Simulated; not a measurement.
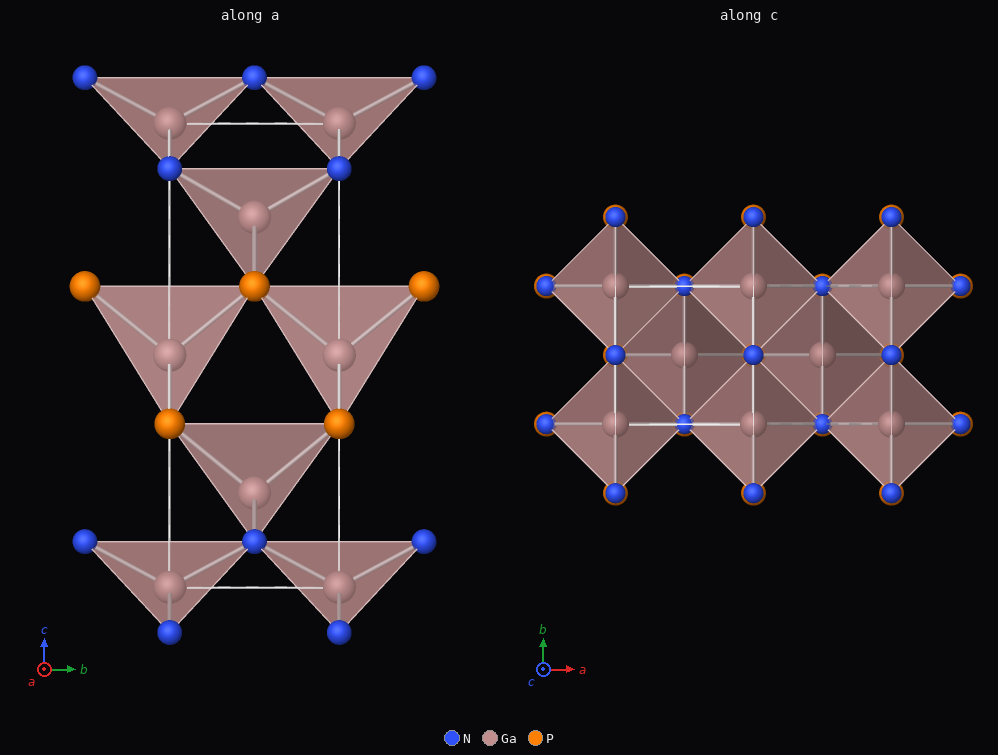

Drawn in the polyhedral manner and seen along the a axis and along the c axis. The drawing covers 2×1×1 cells, and the solid lines enclose one conventional unit cell. Some atoms of the next cells are drawn as well.

Ga2PN, space group P-4m2 (No. 115), a = 3.55 Å, b = 3.55 Å, c = 9.72 Å, α = 90.00°, β = 90.00°, γ = 90.00°.

Calculation details: difference of finished runs, DFT, PBE, plane waves, PAW; an energy cutoff of 420 eV.

Question: What does the calculation say: metal or gapped?

Answer: A semiconductor at this level, with a gap of 0.59 eV.

It goes back to a structure type filled with these elements by a generator (whether the compound takes this form wasn't checked). Earlier steps of the study may have refined or changed the cell and positions. A calculation with the program used it as input.
